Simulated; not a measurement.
# Phonon sideband

A model of a colour centre with displaced harmonic modes; the modes are chosen for illustration and stand for no material. The left panel shows six vibrations and how strongly an electronic transition excites each, the right one the spectrum that follows, at 0 K, 77 K and 300 K. The transition without any vibration lies at 3.741 eV (dashed).

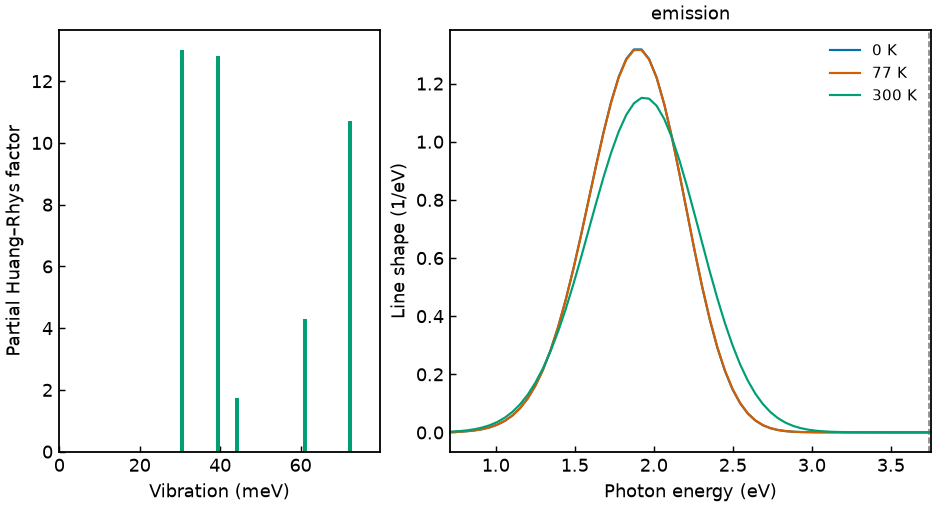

The Huang–Rhys factors add up to 42.82, the mean number of quanta that the transition leaves behind at low temperature. The mode at 72.4 meV carries the largest part of the relaxation energy, which is 2.04 eV in all. At absolute zero the zero-phonon line has a share exp(−42.82) = 2.5 × 10⁻¹⁹ of the line shape, before the factor of the photon energy that emission and absorption add, so the spectrum is all sideband. From 0 K to 300 K the emission's width at half height goes from 672 to 768 meV.

Values given without a source come from calculations.

Cost of the run (sum-sidebands (post-processing)): 3.3 s of wall time on 1 thread of Arm Neoverse N1, shared host.
